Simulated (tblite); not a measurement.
**Geometry relaxation of C₄H₇PSi**

- system: C₄H₇PSi
- method: GFN2-xTB geometry optimisation, gas phase (tblite 0.8.0)

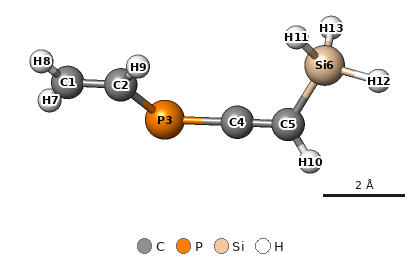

**Figure 1.** The starting structure (ball-and-stick view, seen at a tilt; atoms are numbered from 1 in the order of the input).

Key numbers:

| quantity | value |
| --- | --- |
| outcome | converged |
| total energy | −442.4413 eV |
| hardware | 1 CPU thread, shared host |
| wall time | 0.79 s |
| peak memory | 0.18 GiB |

Input:
```
{"job": {"kind": "relax", "xc": "GFN2-xTB", "basis": "xTB"}, "charge": 0, "multiplicity": 1}
C      3.492400    -0.106900     0.850200
C      2.255000     0.068900     0.335000
P      1.012600    -1.266900     0.481100
C     -0.675100    -1.001700    -0.223200
C     -1.860900    -0.841000    -0.703900
Si    -2.770300     0.697700    -0.418600
H      3.787700    -1.013500     1.351600
H      4.230000     0.690200     0.773600
H      1.978100     0.979300    -0.155200
H     -2.338500    -1.611100    -1.298700
H     -1.914600     1.879500    -0.696700
H     -3.951000     0.756000    -1.310000
H     -3.249700     0.770000     0.997000
```

The first line tells a small driver script what to run in tblite; the rest is the geometry in Å.

Launch command:
```bash
OMP_NUM_THREADS=1 python <driver script> task.json out
```

What the program printed:
```
step      E/eV     max force
  0    -441.03473    4.664
  1    -441.49336    2.828
  2    -441.69362    1.721
  3    -441.76925    0.941
  4    -441.92658    1.346
  5    -441.99384    1.076
  6    -442.03687    0.557
  7    -442.08096    0.693
  8    -442.11776    0.782
  9    -442.14879    0.601
 10    -442.16920    0.528
 11    -442.18935    0.409
 12    -442.20755    0.413
 13    -442.22832    0.419
 14    -442.24963    0.376
 15    -442.27111    0.478
 16    -442.29188    0.500
 17    -442.31309    0.405
 18    -442.33608    0.408
 19    -442.35696    0.270
 20    -442.36865    0.407
 21    -442.37610    0.165
 22    -442.38243    0.440
 23    -442.38917    0.246
 24    -442.39516    0.330
 25    -442.40060    0.263
 26    -442.40348    0.173
 27    -442.40721    0.224
 28    -442.40982    0.171
 29    -442.41176    0.125
 30    -442.41288    0.116
 31    -442.41402    0.121
 32    -442.41536    0.133
 33    -442.41652    0.096
 34    -442.41724    0.066
 35    -442.41771    0.050
 36    -442.41822    0.066
 37    -442.41893    0.099
 38    -442.41957    0.082
 39    -442.41992    0.035
 40    -442.42009    0.040
 41    -442.42026    0.049
 42    -442.42054    0.068
 43    -442.42088    0.064
 44    -442.42121    0.043
 45    -442.42149    0.043
 46    -442.42177    0.057
 47    -442.42215    0.085
 48    -442.42262    0.087
 49    -442.42306    0.055
 50    -442.42333    0.033
 51    -442.42347    0.028
 52    -442.42355    0.025
 53    -442.42364    0.023
 54    -442.42375    0.027
 55    -442.42386    0.026
 56    -442.42393    0.018
 57    -442.42399    0.018
 58    -442.42403    0.020
 59    -442.42409    0.021
 60    -442.42415    0.018
 61    -442.42422    0.022
 62    -442.42428    0.022
 63    -442.42437    0.028
 64    -442.42451    0.036
 65    -442.42469    0.039
 66    -442.42487    0.037
 67    -442.42504    0.032
 68    -442.42521    0.032
 69    -442.42540    0.035
 70    -442.42562    0.036
 71    -442.42587    0.044
 72    -442.42613    0.044
 73    -442.42644    0.045
 74    -442.42675    0.050
 75    -442.42702    0.045
 76    -442.42721    0.041
 77    -442.42736    0.043
 78    -442.42753    0.034
 79    -442.42789    0.031
 80    -442.42806    0.056
 81    -442.42824    0.032
 82    -442.42835    0.032
 83    -442.42841    0.023
 84    -442.42845    0.013
 85    -442.42848    0.022
 86    -442.42851    0.015
 87    -442.42853    0.012
 88    -442.42854    0.010
 89    -442.42856    0.012
 90    -442.42858    0.014
 91    -442.42861    0.014
 92    -442.42863    0.013
 93    -442.42866    0.014
 94    -442.42869    0.019
 95    -442.42875    0.022
 96    -442.42883    0.020
 97    -442.42890    0.017
 98    -442.42894    0.018
 99    -442.42899    0.020
100    -442.42908    0.029
101    -442.42927    0.038
102    -442.42957    0.045
103    -442.42989    0.036
104    -442.43011    0.032
105    -442.43022    0.030
106    -442.43030    0.047
107    -442.43048    0.035
108    -442.43081    0.076
109    -442.43127    0.039
110    -442.43174    0.044
111    -442.43188    0.020
112    -442.43192    0.016
113    -442.43194    0.013
114    -442.43195    0.013
115    -442.43199    0.023
116    -442.43204    0.036
117    -442.43214    0.042
118    -442.43224    0.032
119    -442.43233    0.031
120    -442.43241    0.038
121    -442.43257    0.058
122    -442.43291    0.077
123    -442.43353    0.073
124    -442.43431    0.069
125    -442.43501    0.058
126    -442.43516    0.119
127    -442.43583    0.076
128    -442.43611    0.051
129    -442.43677    0.061
130    -442.43724    0.086
131    -442.43769    0.042
132    -442.43823    0.058
133    -442.43885    0.077
134    -442.43920    0.061
135    -442.43962    0.074
136    -442.44001    0.041
137    -442.44044    0.040
138    -442.44067    0.052
139    -442.44059    0.077
140    -442.44099    0.026
141    -442.44109    0.022
142    -442.44120    0.029
143    -442.44125    0.014
144    -442.44129    0.011
145    -442.44132    0.008
```

Trajectory as extended XYZ (Å, eV, eV/Å), 8 of the 146 frames kept, from step=0 to step=145:
```
13
Properties=species:S:1:pos:R:3:forces:R:3 step=0 energy=-441.03473
C     3.4924   -0.1069    0.8502   -0.9460   0.4240  -0.4670
C     2.2550    0.0689    0.3350    0.3530  -0.6900  -0.3280
P     1.0126   -1.2669    0.4811   -3.3990  -0.0020  -0.1760
C    -0.6751   -1.0017   -0.2232    4.5630   0.1450   0.9560
C    -1.8609   -0.8410   -0.7039    0.8730  -1.8560  -0.0840
Si   -2.7703    0.6977   -0.4186   -1.5420   2.1860   0.9220
H     3.7877   -1.0135    1.3516   -0.0300   0.0130  -0.1000
H     4.2300    0.6902    0.7736   -0.2560  -0.2820   0.1400
H     1.9781    0.9793   -0.1552   -0.0700   0.3800  -0.1700
H    -2.3385   -1.6111   -1.2987    0.1730   0.1070  -0.3750
H    -1.9146    1.8795   -0.6967   -0.1530  -0.3210   0.0470
H    -3.9510    0.7560   -1.3100    0.2560  -0.1030   0.0960
H    -3.2497    0.7700    0.9970    0.1780   0.0000  -0.4600
13
Properties=species:S:1:pos:R:3:forces:R:3 step=21 energy=-442.37610
C     3.2850   -0.1515    0.7203   -0.0180   0.0330   0.0200
C     2.0275   -0.0184    0.3161   -0.0770  -0.1230   0.0500
P     0.7692   -1.1344    1.0294    0.0290  -0.0470   0.0300
C    -0.4701   -0.8822   -0.0194    0.1630  -0.0070   0.0100
C    -1.5306   -0.6978   -0.7368    0.1410   0.0510  -0.0220
Si   -2.7155    0.7274   -0.3655   -0.0500  -0.0360   0.0590
H     3.5384   -0.9473    1.4063    0.0890   0.1160   0.0180
H     4.0927    0.4977    0.4154   -0.1020  -0.0610  -0.0910
H     1.6950    0.7331   -0.3905    0.0990  -0.0180   0.0790
H    -1.6905   -1.3055   -1.6166   -0.1260  -0.0070  -0.0560
H    -1.9980    1.9895   -0.5528   -0.0670   0.0250  -0.1420
H    -3.8586    0.5133   -1.2475   -0.0400   0.1260  -0.0980
H    -3.1490    0.6766    1.0238   -0.0410  -0.0520   0.1420
13
Properties=species:S:1:pos:R:3:forces:R:3 step=41 energy=-442.42026
C     3.2922   -0.1547    0.7290   -0.0020  -0.0020   0.0140
C     2.0175   -0.0936    0.3671    0.0130   0.0280  -0.0140
P     0.7472   -1.1859    1.0799    0.0400  -0.0280   0.0020
C    -0.4506   -0.8813   -0.0067   -0.0430  -0.0090  -0.0170
C    -1.4865   -0.6479   -0.7478    0.0260  -0.0010   0.0180
Si   -2.7279    0.7325   -0.3618   -0.0130   0.0130   0.0090
H     3.6384   -0.8616    1.4656    0.0030   0.0010   0.0050
H     4.0394    0.4957    0.3018   -0.0180  -0.0060   0.0130
H     1.6811    0.6225   -0.3714   -0.0030  -0.0120  -0.0260
H    -1.6602   -1.2259   -1.6476    0.0080   0.0020  -0.0080
H    -2.0859    2.0278   -0.6012   -0.0170  -0.0030  -0.0070
H    -3.8699    0.5521   -1.2608    0.0170   0.0000   0.0010
H    -3.1391    0.6207    1.0362   -0.0100   0.0170   0.0080
13
Properties=species:S:1:pos:R:3:forces:R:3 step=62 energy=-442.42428
C     3.2896   -0.1427    0.7414   -0.0060   0.0070   0.0120
C     2.0247   -0.1324    0.3421   -0.0010  -0.0090  -0.0120
P     0.7770   -1.2576    1.0432   -0.0080   0.0090  -0.0050
C    -0.4495   -0.8968    0.0053    0.0020   0.0080   0.0090
C    -1.4780   -0.6232   -0.7310   -0.0040  -0.0050  -0.0040
Si   -2.7358    0.7447   -0.3488    0.0110  -0.0160   0.0030
H     3.6367   -0.8181    1.5058    0.0040  -0.0120   0.0150
H     4.0265    0.5227    0.3215    0.0030   0.0100  -0.0040
H     1.6850    0.5493   -0.4269    0.0030   0.0000  -0.0080
H    -1.6414   -1.1715   -1.6516   -0.0050  -0.0100  -0.0190
H    -2.1168    2.0455   -0.6154   -0.0080   0.0000   0.0010
H    -3.8680    0.5255   -1.2519    0.0000   0.0110   0.0090
H    -3.1544    0.6550    1.0485    0.0080   0.0060   0.0040
13
Properties=species:S:1:pos:R:3:forces:R:3 step=83 energy=-442.42841
C     3.2605   -0.1031    0.8061    0.0040   0.0040   0.0010
C     2.0452   -0.1820    0.2800   -0.0220   0.0000   0.0070
P     0.7724   -1.2930    0.9572    0.0010  -0.0010   0.0010
C    -0.4459   -0.9169   -0.0848    0.0110   0.0010   0.0040
C    -1.4916   -0.6216   -0.7883   -0.0100  -0.0140   0.0010
Si   -2.7183    0.7467   -0.3158    0.0080   0.0050  -0.0040
H     3.5446   -0.6900    1.6642    0.0060  -0.0140   0.0040
H     4.0175    0.5500    0.4023   -0.0050   0.0080  -0.0010
H     1.7649    0.4132   -0.5791    0.0020   0.0040  -0.0080
H    -1.6888   -1.1479   -1.7155   -0.0060   0.0100  -0.0010
H    -2.1267    2.0456   -0.6454    0.0000   0.0070  -0.0060
H    -3.9271    0.5272   -1.1124    0.0030  -0.0070   0.0010
H    -3.0111    0.6723    1.1139    0.0060  -0.0010   0.0030
13
Properties=species:S:1:pos:R:3:forces:R:3 step=104 energy=-442.43011
C     3.2194   -0.0856    0.8333   -0.0050  -0.0020  -0.0100
C     2.0185   -0.2009    0.2818   -0.0070  -0.0010  -0.0090
P     0.7664   -1.3611    0.9122    0.0040   0.0130   0.0100
C    -0.4445   -0.9632   -0.1303   -0.0120  -0.0020   0.0140
C    -1.4852   -0.6291   -0.8233    0.0100   0.0000  -0.0020
Si   -2.6761    0.7537   -0.3049   -0.0080   0.0040  -0.0090
H     3.5096   -0.6729    1.6890    0.0120  -0.0120  -0.0040
H     3.9560    0.6008    0.4479    0.0140   0.0100   0.0210
H     1.7360    0.3999   -0.5731    0.0010  -0.0050  -0.0070
H    -1.6919   -1.1159   -1.7699    0.0020   0.0210   0.0000
H    -2.1344    2.0456   -0.7384    0.0000  -0.0250  -0.0200
H    -3.9414    0.4790   -0.9892   -0.0080   0.0130   0.0140
H    -2.8367    0.7502    1.1470   -0.0030  -0.0140   0.0020
13
Properties=species:S:1:pos:R:3:forces:R:3 step=124 energy=-442.43431
C     3.2281   -0.1178    0.8498    0.0210  -0.0070   0.0260
C     2.0209   -0.1930    0.3054   -0.0210   0.0190  -0.0090
P     0.7793   -1.3920    0.8794   -0.0140  -0.0040   0.0000
C    -0.4381   -0.9453   -0.1349   -0.0270  -0.0130  -0.0170
C    -1.4699   -0.5978   -0.8346   -0.0130  -0.0120  -0.0230
Si   -2.6988    0.7500   -0.3149    0.0010   0.0160   0.0160
H     3.5319   -0.7729    1.6517   -0.0120   0.0290  -0.0280
H     3.9560    0.6036    0.5163    0.0350  -0.0050  -0.0030
H     1.7257    0.4683   -0.5007    0.0090  -0.0200   0.0340
H    -1.6443   -1.0493   -1.8063   -0.0040   0.0160   0.0260
H    -2.2623    2.0062   -0.9365   -0.0240  -0.0150   0.0230
H    -4.0160    0.3699   -0.8364    0.0430  -0.0040   0.0230
H    -2.7170    0.8705    1.1438    0.0070  -0.0020  -0.0690
13
Properties=species:S:1:pos:R:3:forces:R:3 step=145 energy=-442.44132
C     3.2279   -0.1696    0.9102    0.0040   0.0010   0.0010
C     2.0261   -0.1853    0.3482   -0.0060  -0.0040   0.0020
P     0.7634   -1.4132    0.8055   -0.0010  -0.0030   0.0010
C    -0.4237   -0.9158   -0.2217    0.0060   0.0030   0.0040
C    -1.4445   -0.5310   -0.9176   -0.0030   0.0000  -0.0050
Si   -2.7114    0.7480   -0.3254    0.0000   0.0020   0.0030
H     3.5115   -0.8877    1.6626   -0.0030  -0.0010  -0.0010
H     3.9742    0.5606    0.6411    0.0010   0.0020  -0.0010
H     1.7493    0.5402   -0.4058    0.0010   0.0020  -0.0020
H    -1.6036   -0.9206   -1.9175    0.0010   0.0030   0.0020
H    -2.6297    1.9029   -1.2254   -0.0020  -0.0070   0.0010
H    -4.0369    0.1318   -0.4198    0.0020   0.0020  -0.0020
H    -2.4071    1.1402    1.0478    0.0010   0.0000  -0.0010
```

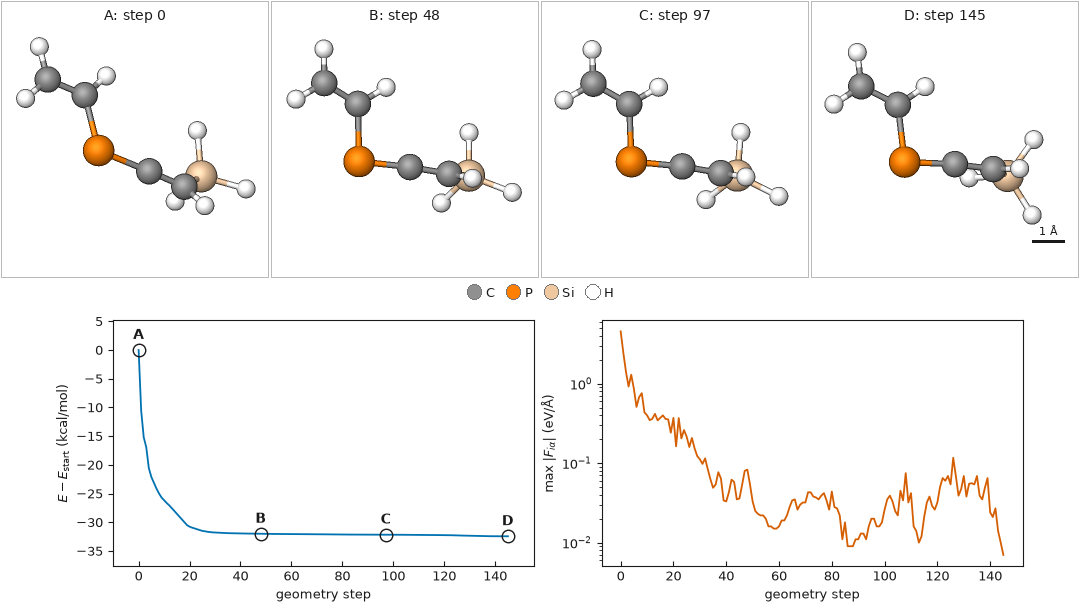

**Figure 2.** Frames of the relaxation (ball-and-stick view, seen at a tilt) above the curves, on which the letters mark them (steps are counted from 0).

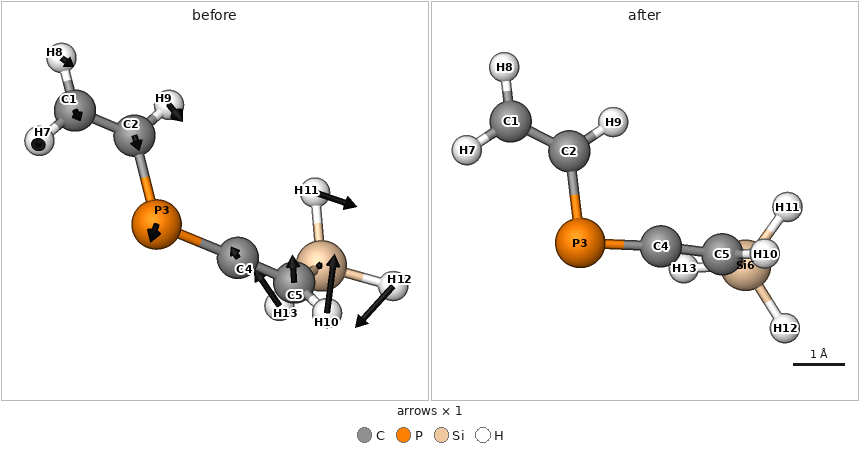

**Figure 3.** Before (left) and after (right) the relaxation, at one scale (ball-and-stick view, seen at a tilt). The black arrows give the displacements, at true length. Over 145 geometry steps the energy falls by 32.4 kcal/mol. The largest force component goes from 4.6 to 0.007 eV/Å. H10 moves most after the best rigid fit: 1.19 Å. Largest moves by element: H 1.19 Å, C 0.56 Å, P 0.41 Å, Si 0.12 Å. Among the contacts that change: P3–C4 1.848 → 1.647 Å, C5–Si6 1.810 → 1.895 Å, Si6–H13 1.496 → 1.460 Å, C1–C2 1.352 → 1.327 Å. Among the angles that change: C2–P3–C4 119.0° → 98.0°, P3–C4–C5 178.8° → 173.7°, C4–C5–Si6 120.6° → 124.1°. (Atoms are counted from 1 in the order of the input.)

Hardware used: one thread of Arm Neoverse V1. The machine was shared with other jobs.
